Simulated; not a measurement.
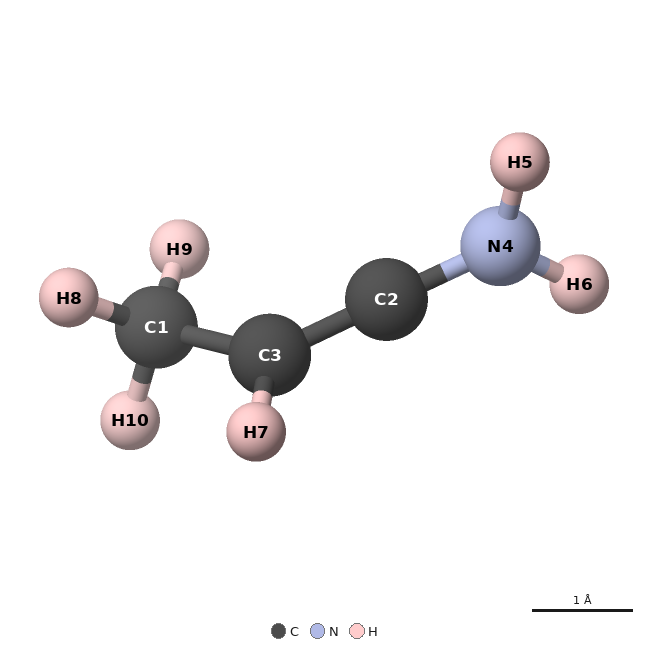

Atoms carry their numbers in the input. The species has charge +1 and is a spin singlet. Computed geometry: PBE-D4/def2-SVP optimisation. No frequency run is at hand to confirm it as a minimum.

Q: How are the neighbours of atom 1 arranged?

A: C1 has 4 neighbours (C3 at 1.50, H8 at 1.11, H9 at 1.10, H10 at 1.11 Å); the arrangement is tetrahedral.

Q: What is the geometry at N4?

A: N4 has 3 neighbours (C2 at 1.27, H5 at 1.04, H6 at 1.04 Å); the arrangement is trigonal planar.

Q: Describe the coordination of atom 3.

A: C3 has 3 neighbours (C1 at 1.50, C2 at 1.30, H7 at 1.11 Å); the arrangement is trigonal planar.

Q: What is the geometry at C2?

A: C2 has 2 neighbours (C3 at 1.30, N4 at 1.27 Å); the arrangement is linear.

The calculation behind this (10 atoms in its input) needed 11 s on 2 threads of Arm Neoverse V2. The host was shared with other jobs. The program was a development build.
